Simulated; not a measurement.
# What other settings do to the phonons of Ca3PbO (model cell, started as antiperovskite)

Wanted: the effect of changed and faulty phonon settings on Ca3PbO (model cell, started as antiperovskite).

Calculated with an electronic-structure code; DFT LDA, scalar-relativistic, plane waves, PAW; PAW set soft_1.

**1. The structure**

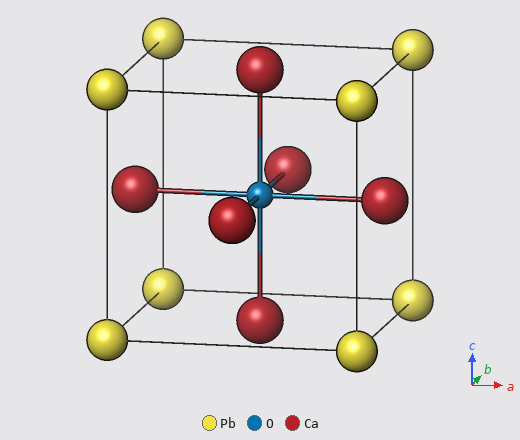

The cell as given, slightly off an axis (lead yellow, oxygen blue, calcium red). Some periodic images of atoms are drawn too.

**2. Zone-centre response**

The cell comes from relaxations at this level that are not shown. The zone centre comes first: it holds the modes that light can see, as far as symmetry allows. No field response is asked, since the mesh shows no gap.

input.yaml

```yaml
crystal:
  lattice:
    - [4.7275928718, 0.0, 0.0]
    - [0.0, 4.7275928718, 0.0]
    - [0.0, 0.0, 4.7275928718]
  atoms:
    - { symbol: Pb, position: [0.0, 0.0, 0.0] }
    - { symbol: O, position: [0.5, 0.5, 0.5] }
    - { symbol: Ca, position: [0.5, 0.5, 0.0] }
    - { symbol: Ca, position: [0.5, 0.0, 0.5] }
    - { symbol: Ca, position: [0.0, 0.5, 0.5] }
kpoints:
  mp_grid: { grid: [8, 8, 8] }
hamiltonian:
  xc: lda
  pseudopotentials: { kind: paw, paw: { folder: soft_1 }, xc_functional: pbe }
scf:
  occupations: { method: methfessel_paxton, width: 0.2 }
output:
  eigenvalues: true
phonons:
  method: dfpt
```

Launch:

```bash
$ dft run input.yaml --threads 4 --pin off --max-ram 16384MiB --backend cpu --events-out ev --progress --plain --runs-dir out
```

Numbers of over 12 decimals in the logs are rounded to 6 here.

Output:

```text
zone centre: on kpoints.mp_grid the ground state, and the responses unless they are solved on pairs of k-points, stand on 125 of the mesh's 512 k-points, reduced under 8 symmetry operations, with k and −k counted as one. Each operation leaves every solved displacement unchanged or reverses it
Engine: dft, aarch64-unknown-linux-gnu
Pseudopotentials: kind: paw
Pseudopotential: Pb, paw, valence charge 14, recommended cutoff 420 eV (normal), soft_1/Pb.paw
Pseudopotential: O, paw, valence charge 6, recommended cutoff 420 eV (normal), soft_1/O.paw
Pseudopotential: Ca, paw, valence charge 10, recommended cutoff 420 eV (normal), soft_1/Ca.paw
Functional definition: SPW92
  exchange = slater_x
  correlation = pw_c
Crystal: 5 atoms, lattice volume = 105.662 Å³
Basis set: ecut = 420 eV, 2103 PW (Γ), exchange–correlation on 64×64×64 points (8 copies of the dense FFT grid, shifted against one another)
Bands: 30, of which v1, the nominal top of the filled ones, is band 25 counted from 1 (24 counted from 0)
Symmetry: 48 space group operations
k-points: 125 of 512 (irreducible under 8 space group operations)
Non-local potential: Pb, projectors of the file, l = 0: 2, l = 1: 2, l = 2: 2, l = 3: 1
Non-local potential: O, projectors of the file, l = 0: 2, l = 1: 2, l = 2: 1
Non-local potential: Ca, projectors of the file, l = 0: 3, l = 1: 2, l = 2: 2
PAW form: soft (Blöchl's): semilocal exchange-correlation on the pseudo side does not see the compensation charge
PAW frozen core: Pb, regenerated for the run's functional, and the local potential with it (the file was generated under x = pbe(κ = 0.804, μ = 0.219515), c = pbe(β = 0.066725))
PAW frozen core: O, regenerated for the run's functional, and the local potential with it (the file was generated under x = pbe(κ = 0.804, μ = 0.219515), c = pbe(β = 0.066725))
PAW frozen core: Ca, regenerated for the run's functional, and the local potential with it (the file was generated under x = pbe(κ = 0.804, μ = 0.219515), c = pbe(β = 0.066725))
PAW one-centre angular grid: Pb, 590 points (default); XC on 64 Gauss nodes
PAW one-centre angular grid: O, 110 points (default); XC on 64 Gauss nodes
PAW one-centre angular grid: Ca, 110 points (default); XC on 64 Gauss nodes
Initial density: superposition of atomic densities (chi_scale 0.1, normalization cell, long waves kept (reshape's long-wave potential 0.00 eV rms))
Initial wavefunctions: pseudopotential atomic-orbital guess
Functional: x = slater, c = lda
SCF iter   1: F=—  HF=-17486.717088 eV  |F-HF|=—  |Δ(HF+E_count)|=         —  Δρ=1.09e-1  dr2=1.44e1  ethr=3.10e-3  ⟨swp⟩=9.2  Hψ=42026  notcnv=0
automatic band count: the SCF goes on with 35 bands, as 30 were too few: they end inside the smearing window of the response
preconditioner: auto → Kerker (q_TF=auto, 2.408 Å⁻¹)  [metal: Δε(μ)=0.089 eV  Ē_g=16.550 eV  σ=0.200 eV  W_gap=0.34  n_scr=26 (ndim 8)  ℏωp=23.9 eV  f_vac=0.000  D(μ)=0.38/eV (n_scr^D=0)]
SCF iter   2: F=—  HF=-17483.645711 eV  |F-HF|=—  |Δ(HF+E_count)|=    3.07e0  S|Δr|=    0.00e0  Δρ=4.09e-2  dr2=1.58e0  ethr=3.10e-3  ⟨swp⟩=3.4  Hψ=10440  notcnv=0  defer=486
preconditioner: auto → Resta (q_TF=auto, 2.408 Å⁻¹)  ε∞=2.9  [insulator: Δε(μ)=0.228 eV  Ē_g=17.356 eV  σ=0.200 eV  W_gap=0.67  n_scr=26 (ndim 8)  ℏωp=24.0 eV  f_vac=0.000  D(μ)=0.28/eV (n_scr^D=0)  ε∞_Penn≈2.9]
SCF iter   3: F=—  HF=-17483.331350 eV  |F-HF|=—  |Δ(HF+E_count)|=   3.14e-1  S|Δr|=    0.00e0  Δρ=1.25e-2  dr2=1.58e-1  ethr=3.10e-3  ⟨swp⟩=2.2  Hψ=7809  notcnv=0  defer=494
SCF iter   4: F=—  HF=-17483.334487 eV  |F-HF|=—  |Δ(HF+E_count)|=   3.14e-3  S|Δr|=    0.00e0  Δρ=5.73e-3  dr2=2.50e-2  ethr=3.17e-4  ⟨swp⟩=2.1  Hψ=5449  notcnv=0  defer=494
SCF iter   5: F=—  HF=-17483.338056 eV  |F-HF|=—  |Δ(HF+E_count)|=   3.57e-3  S|Δr|=    0.00e0  Δρ=7.51e-4  dr2=5.69e-4  ethr=5.00e-5  ⟨swp⟩=2.0  Hψ=5490  notcnv=0  defer=494
SCF iter   6: F=—  HF=-17483.338055 eV  |F-HF|=—  |Δ(HF+E_count)|=   3.89e-7  S|Δr|=    0.00e0  Δρ=1.00e-4  dr2=8.38e-6  ethr=1.14e-6  ⟨swp⟩=2.4  Hψ=5527  notcnv=0  defer=494
SCF iter   7: F=—  HF=-17483.338056 eV  |F-HF|=—  |Δ(HF+E_count)|=   2.96e-7  S|Δr|=    0.00e0  Δρ=1.49e-5  dr2=3.46e-7  ethr=1.68e-8  ⟨swp⟩=2.3  Hψ=6303  notcnv=0  defer=494
SCF iter   8: F=—  HF=-17483.338057 eV  |F-HF|=—  |Δ(HF+E_count)|=   1.41e-6  S|Δr|=    0.00e0  Δρ=3.39e-6  dr2=1.58e-8  ethr=6.92e-10  ⟨swp⟩=2.0  Hψ=5566  notcnv=0  defer=494
SCF iter   9: F=—  HF=-17483.338057 eV  |F-HF|=—  |Δ(HF+E_count)|=   4.70e-9  S|Δr|=    0.00e0  Δρ=8.56e-7  dr2=1.05e-9  ethr=3.15e-11  ⟨swp⟩=2.0  Hψ=6608  notcnv=0  defer=494
SCF iter  10: F=—  HF=-17483.338057 eV  |F-HF|=—  |Δ(HF+E_count)|=  2.87e-10  S|Δr|=    0.00e0  Δρ=1.93e-7  dr2=2.74e-11  ethr=2.10e-12  ⟨swp⟩=2.0  Hψ=5497  notcnv=0  defer=494
SCF iter  11: F=-17483.338057 eV  HF=-17483.338057 eV  |F-HF|=0.00e0  |Δ(HF+E_count)|=  3.64e-12  S|Δr|=    0.00e0  Δρ=2.00e-8  dr2=3.01e-13  ethr=1.00e-12  ⟨swp⟩=12.8  Hψ=25094  notcnv=0
SCF 1 converged in 11 iterations: F = -17483.338057 eV  dr2 = 3.01e-13
  greatest PAW one-centre occupation: 0.996 electrons in one spin orbital (limit 2), on the Ca atom at site 3 (counted from 0), in its partial waves of l = 0
DFPT response loops at Γ: preconditioner auto → Kerker (q_TF=auto, 2.408 Å⁻¹) (partly filled bands, converged f_vac=0.000); β = 1.00, the filter's whole step (`scf.mixing.beta` (0.50) is not read by the response loops under this deck's `scf.mixing.preconditioner`; to damp them name `kerker` or `kerker_dos`, under which they read `scf.mixing.beta`, and type it under 1.00, their step now; both keys bind the ground state too); Broyden in place of MSR1
SCF converged after 11 iterations
Stability not checked: this state was not tested for a lower state beside it, because cold or Methfessel-Paxton smearing, or corrected tetrahedra, fill the levels in a way that the test cannot read (fill_not_monotonic; see scf.lower_state_search)
Free energy (F): -17483.338057 eV
Harris-Foulkes:  -17483.338057 eV  (|F-HF|=0.00e0)
Internal energy: -17483.338815 eV  (E = F + TS)
E sigma→0 (E₀):  -17483.338247 eV
Entropy (-TS):   0.000758 eV (0.152 meV/atom)
Fermi energy:    10.381218 eV
--- Per-component energies (eV) ---
  E_band       = -380.713869
  E_kinetic    = 1234.056871
  E_local      = -3307.584648  (includes V_loc(G=0)·N_el)
  E_nonlocal   = 644.692336
  E_hartree    = 1150.529436
  E_xc         = -656.282020
  E_vxc        = -707.381033  (∫ρ·V_xc dr)
  E_paw        = -12715.576258  (= ΣΔE_a)
  E_vpaw       = -545.557051  (= ΣTr[D̂ρ^β])
  E_aug_tail   = 0.000765  (compensation charges beyond the density's cutoff)
  E_ewald      = -3834.044094
  E_core_change = 0.868796  (= ΣΔE_core)
  E_smearing   = 0.000758  (= −TS)
  E_closure    = -0.000000  (closes the sum)
  Σ components = -17483.338057   (vs F -17483.338057, Δ=0.00e0)
--- Band table (eV; the first three rows and the last of 125) ---
  k-point 0: bands = [... 21 lower, 6.0589, 10.3197, 10.3197, 10.5695, 10.5695, 10.5695, 10.9667, 10.9667, ... 6 higher]
  k-point 1: bands = [... 21 lower, 6.0404, 9.2934, 10.1847, 10.1847, 10.4400, 10.9954, 11.0104, 11.4547, ... 6 higher]
  k-point 2: bands = [... 21 lower, 5.9963, 8.1275, 9.7811, 9.7811, 10.7774, 11.1278, 11.4246, 12.1620, ... 6 higher]
  k-point 124: bands = [... 21 lower, 4.7078, 8.7612, 8.7612, 8.7612, 11.4317, 11.4317, 11.4317, 12.9028, ... 6 higher]
--- Phonons (Γ-DFPT): 4 representative perturbations + reference, on 125 of 512 k-points (Σ response iterations 12) ---
  k mesh reduced under 8 symmetry operations, with k and −k counted as one. Each operation leaves every solved displacement unchanged or reverses it
  ASR residual: 3.400e-5 → 0.000e0 eV/Å²; symmetrization residual: 8.547e-6 eV/Å²
  ASR residual per site (eV/Å²): 3.40e-5 3.29e-5 1.14e-5 1.14e-5 1.14e-5
  Γ frequencies (cm⁻¹): 0.00 0.00 0.00 107.30 107.30 107.30 154.38 154.38 154.38 255.07 255.07 255.07 303.52 303.52 303.52
  non-analytic LO–TO correction: not included (Born effective charges unavailable; polar crystals: no LO–TO splitting at Γ)
```

Run time: 51 s. Hardware: 4 threads of Arm Neoverse V2, shared host; peak memory 1.5 GiB; 3.1 min of CPU time.

In the SCF lines HF is the Harris–Foulkes energy and dr2 the Hartree energy of the density residual, in eV; the loop may stop once dr2 is under the threshold and the program's other checks hold. Hψ counts applications of the Hamiltonian.

Numbers from this step:

```
volume per atom                                         : 21.13 Å³
gap on the k-mesh                                       : 0 eV
sum-rule residual before enforcement                    : 3.40e-5 eV/Å²
point group                                             : m-3m
highest optical mode at the zone centre (no LO-TO term) : 303.5 cm⁻¹
lowest optical zone-centre mode                         : 107.3 cm⁻¹
```

Patterns of degenerate modes are one choice out of their space. The modes at Γ (shares of kinetic energy by element, %):

| mode | frequency (cm⁻¹) | symmetry | Pb % | O % | Ca % |
| --- | --- | --- | --- | --- | --- |
| 1 | 0.0 | acoustic | 60 | 5 | 35 |
| 2 | 0.0 | acoustic | 60 | 5 | 35 |
| 3 | 0.0 | acoustic | 60 | 5 | 35 |
| 4 | 107.3 | T1u | 39 | 5 | 56 |
| 5 | 107.3 | T1u | 39 | 5 | 56 |
| 6 | 107.3 | T1u | 39 | 5 | 56 |
| 7 | 154.4 | T2u | 0 | 0 | 100 |
| 8 | 154.4 | T2u | 0 | 0 | 100 |
| 9 | 154.4 | T2u | 0 | 0 | 100 |
| 10 | 255.1 | T1u | 0 | 1 | 99 |
| 11 | 255.1 | T1u | 0 | 1 | 99 |
| 12 | 255.1 | T1u | 0 | 1 | 99 |
| 13 | 303.5 | T1u | 0 | 90 | 10 |
| 14 | 303.5 | T1u | 0 | 90 | 10 |
| 15 | 303.5 | T1u | 0 | 90 | 10 |

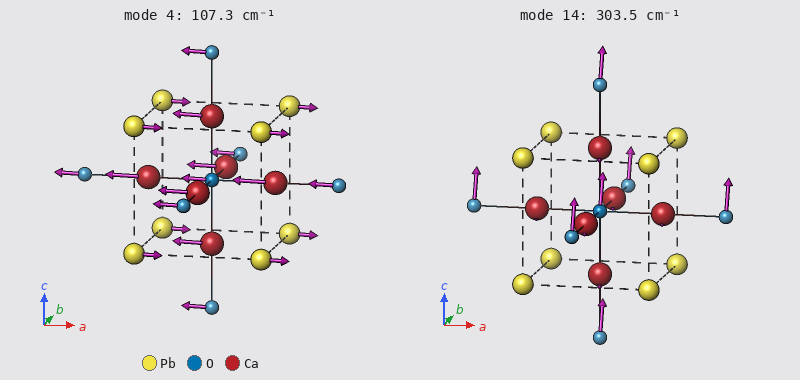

Displacement patterns of modes 4 and 14 at Γ; arrows are exaggerated. Some periodic images of atoms are drawn too.

Before it was imposed, the acoustic sum rule was missed by 3.4e-5 eV/Å². Small misses are needed for a sound result but don't prove that mesh and cutoff are converged. The lowest optical mode is real, 107 cm⁻¹.

**3. Response at finite wavevector**

Stability and thermal properties need the whole zone. Linear response on a 2×2×2 q mesh gives force constants as far as a supercell of that size would.

input.yaml: that of step 2 with these lines changed.

```diff
@@ -22 +22,8 @@
   method: dfpt
+  qmesh: [2, 2, 2]
+  temperatures: { t_max: 1000, t_step: 50 }
+  qpath:
+    path:
+      - [[0.0, 0.0, 0.0], [0.0, 0.5, 0.0], [0.5, 0.5, 0.0], [0.0, 0.0, 0.0], [0.5, 0.5, 0.5], [0.0, 0.5, 0.0]]
+      - [[0.5, 0.5, 0.5], [0.5, 0.5, 0.0]]
+    npoints: 10
```

Output:

```text
[...]
Crystal: 5 atoms, lattice volume = 105.662 Å³
Basis set: ecut = 420 eV, 2103 PW (Γ), exchange–correlation on 64×64×64 points (8 copies of the dense FFT grid, shifted against one another)
Bands: 30, of which v1, the nominal top of the filled ones, is band 25 counted from 1 (24 counted from 0)
Symmetry: 48 space group operations
k-points: 35 of 512
[...]
SCF iter   1: F=—  HF=-17486.716961 eV  |F-HF|=—  |Δ(HF+E_count)|=         —  Δρ=1.09e-1  dr2=1.44e1  ethr=3.10e-3  ⟨swp⟩=9.3  Hψ=11863  notcnv=0
[...]
SCF iter  11: F=-17483.338057 eV  HF=-17483.338057 eV  |F-HF|=0.00e0  |Δ(HF+E_count)|=    0.00e0  S|Δr|=    0.00e0  Δρ=2.00e-8  dr2=2.88e-13  ethr=1.00e-12  ⟨swp⟩=12.7  Hψ=6877  notcnv=0
SCF 1 converged in 11 iterations: F = -17483.338057 eV  dr2 = 2.88e-13
[...]
iter 1 solved again at ethr=4.61e-7 eV; its pass at ethr=3.10e-3 eV (dr2=2.31e-4 eV) is discarded
SCF iter   1: F=—  HF=-17483.338058 eV  |F-HF|=—  |Δ(HF+E_count)|=         —  Δρ=9.65e-7  dr2=6.28e-10  ethr=4.61e-7  ⟨swp⟩=3.2  Hψ=7740  notcnv=0
eigensolver tolerance schedule: the retry pair's looser diagonalisation over-reported the residual by 367001.54 of it (diagonalisation noise at an unbounded share of the residual, at the tolerance the schedule requests for it); recorded, not acted on — ethr = c·dr2/N_el stays at c = 1.0e-1
[...]
SCF iter   2: F=—  HF=-17483.338057 eV  |F-HF|=—  |Δ(HF+E_count)|=   5.61e-7  S|Δr|=    0.00e0  Δρ=6.09e-7  dr2=2.38e-10  ethr=1.26e-12  ⟨swp⟩=4.0  Hψ=3183  notcnv=0
[...]
SCF iter   5: F=-17483.338057 eV  HF=-17483.338057 eV  |F-HF|=3.64e-12  |Δ(HF+E_count)|=  3.64e-12  S|Δr|=    0.00e0  Δρ=1.06e-7  dr2=7.27e-12  ethr=1.00e-12  ⟨swp⟩=2.2  Hψ=2164  notcnv=0
SCF 2 converged in 5 iterations: F = -17483.338057 eV  dr2 = 7.27e-12
phonons: the bands overlap, so this run is a metal and interpolates without the dipole-dipole term. If the crystal is really an insulator or semiconductor, its LO-TO splitting is missing
NSCF: frozen V_eff on 35 k-points
[...]
DFPT response loops at q = (0, 0, 0) (fractional): preconditioner auto → Kerker (q_TF=auto, 2.408 Å⁻¹) (partly filled bands, converged f_vac=0.000); β = 1.00, the filter's whole step (`scf.mixing.beta` (0.50) is not read by the response loops under this deck's `scf.mixing.preconditioner`; to damp them name `kerker` or `kerker_dos`, under which they read `scf.mixing.beta`, and type it under 1.00, their step now; both keys bind the ground state too); Broyden in place of MSR1
[...]
SCF converged after 11 iterations
[...]
Free energy (F): -17483.338057 eV
[...]
Internal energy: -17483.338815 eV  (E = F + TS)
E sigma→0 (E₀):  -17483.338247 eV
Entropy (-TS):   0.000758 eV (0.152 meV/atom)
Fermi energy:    10.381218 eV
[...]
--- Band table (eV; the first three rows and the last of 35) ---
  k-point 0: bands = [... 21 lower, 6.0589, 10.3197, 10.3197, 10.5695, 10.5695, 10.5695, 10.9667, 10.9667, ... 6 higher]
  k-point 1: bands = [... 21 lower, 6.0404, 9.2934, 10.1847, 10.1847, 10.4400, 10.9954, 11.0104, 11.4547, ... 6 higher]
  k-point 2: bands = [... 21 lower, 5.9963, 8.1275, 9.7811, 9.7811, 10.7774, 11.1278, 11.4246, 12.1620, ... 6 higher]
  k-point 34: bands = [... 21 lower, 4.7078, 8.7612, 8.7612, 8.7612, 11.4317, 11.4317, 11.4317, 12.9028, ... 6 higher]
--- Phonons (Γ-DFPT): 4 representative perturbations + reference (Σ response iterations 12) ---
  ASR residual: 3.181e-5 → 0.000e0 eV/Å²; symmetrization residual: 9.153e-6 eV/Å²
  ASR residual per site (eV/Å²): 2.95e-5 3.18e-5 7.90e-6 7.90e-6 7.90e-6
[...]
--- Phonons (arbitrary-q DFPT): 4 irreducible q on the 2×2×2 mesh ---
  q = [0.0000, 0.0000, 0.0000] (star 1, of the zone-centre solve; hermiticity 2.61e-6, symmetrization 4.35e-12): -0.00 -0.00 -0.00 107.30 107.30 107.30 154.38 154.38 154.38 255.07 255.07 255.07 303.52 303.52 303.52
  q = [0.0000, 0.0000, -0.5000] (star 3, 9 solved perturbations in 975 linear systems a pass and spin channel, the states on 125 of 512 k-point pairs; hermiticity 1.92e-6, symmetrization 8.08e-8): 68.48 68.48 84.41 117.51 117.51 153.72 172.14 172.14 188.64 235.18 235.18 244.37 306.49 306.49 396.45
[...]
sum rule: each row above includes the acoustic sum rule's correction from the zone centre's row sums; it moved no ω² by more than (0.74 cm⁻¹)²
  mesh force constants: q→R imaginary residual 5.04e-18; ASR residual 3.181e-5 → 0.000e0 eV/Å²; symmetrization residual 4.441e-15 eV/Å²
  interpolated dispersion: 62 rows × 15 modes
  density of states and harmonic sums: on the 14×14×14 q-mesh, interpolated from the force constants of a 2×2×2 supercell (no non-analytic term)
  largest difference from the sums on the solved wave vectors: F 8.77e-2 eV, S 1.20e-4 and C_V 3.22e-5 eV/K
  zero-point energy: 0.176510 eV/cell   skipped modes (ω ≤ 0): 3   left out of the sums: 7.29e-5 of the cell's modes: C_V's classical limit lies that fraction below 3 k_B per atom; for a crystal, a wire or a layer, F and S can be off by more, and a phonons.interpolated_qmesh denser along its periods is the remedy for the sampling
```

Run time: 3.4 min. Hardware: 4 threads; peak memory 1.3 GiB; 13 min of CPU time.

Numbers from this step:

```
sum-rule residual before enforcement                    : 3.18e-5 eV/Å²
lowest frequency on the path                            : 0 cm⁻¹
highest frequency on the path or at a solved wavevector : 396.5 cm⁻¹
mean frequency                                          : 189.8 cm⁻¹
Debye temperature (second moment)                       : 395 K
logarithmic mean frequency                              : 163.6 cm⁻¹
lowest mode on the q mesh (acoustic modes at Γ apart)   : 68.48 cm⁻¹
zero-point energy per atom                              : 35.3 meV
heat capacity at 300 K                                  : 22.96 J/(mol atoms K)
vibrational entropy at 300 K                            : 32.02 J/(mol atoms K)
```

Frequencies (cm⁻¹) solved at each irreducible wavevector; negative means imaginary. Frequencies by wavevector, by row:

| q in reciprocal lattice units | star | mode 1 | mode 2 | mode 3 | mode 4 | mode 13 | mode 14 | mode 15 |
| --- | --- | --- | --- | --- | --- | --- | --- | --- |
| 0 0 0 | 1 | 0 | 0 | 0 | 107.3 | 303.5 | 303.5 | 303.5 |
| 0 0 -0.5 | 3 | 68.5 | 68.5 | 84.4 | 117.5 | 306.5 | 306.5 | 396.4 |
| 0 -0.5 -0.5 | 3 | 73.4 | 75.8 | 75.8 | 83.3 | 306 | 349.2 | 349.2 |
| -0.5 -0.5 -0.5 | 1 | 76.8 | 76.8 | 76.8 | 77.4 | 355.7 | 355.7 | 355.7 |

Symmetry leaves 4 wavevectors to solve. The lowest mode among them, the acoustic zeros apart, lies at q = (0, 0, -0.5) and is real, 68.5 cm⁻¹.

**4. Test: finite displacements in the unit cell alone**

The change under test: finite displacements in the unit cell alone. Against the base run the input also has a cap on SCF iterations.

This step: DFT LDA, scalar-relativistic, plane waves, PAW.

input.yaml, the sections that differ from step 3:

```yaml
scf:
  occupations: { method: methfessel_paxton, width: 0.2 }
  max_iter: 60
phonons:
  method: fd
# crystal, kpoints, hamiltonian, output: as in step 3
```

Output:

```text
Error: invalid value for `phonons.supercell`: required by the finite-displacement method on a deck with neither qmesh nor qpoints — the diagonal repeat sets the real-space truncation of the force constants; set supercell: [n1, n2, n3], or qmesh: [n1, n2, n3] to solve the wavevectors of that mesh each in its own smallest supercell, or method: dfpt for the supercell-free response
```

Elapsed: 0.03 s, on 4 threads; peak memory 0.032 GiB.

The input was rejected at the start.

The program's message: “Error: invalid value for `phonons.supercell`: required by the finite-displacement method on a deck with neither qmesh nor qpoints — the diagonal repeat sets the real-space truncation of the force cons …”

The fault put into the input: finite displacements without a supercell.

(Continued in part 2 of 2.)

[Logs are printed without paths, hosts, clocks, repeated set-up lines and the standing remarks that a program may print on its own settings, such as how far it seeks lower states.]

[Hosts, paths, dates, database ids (printed as entryN), source tags and the programs' standing remarks are cut or masked in the printed files.]
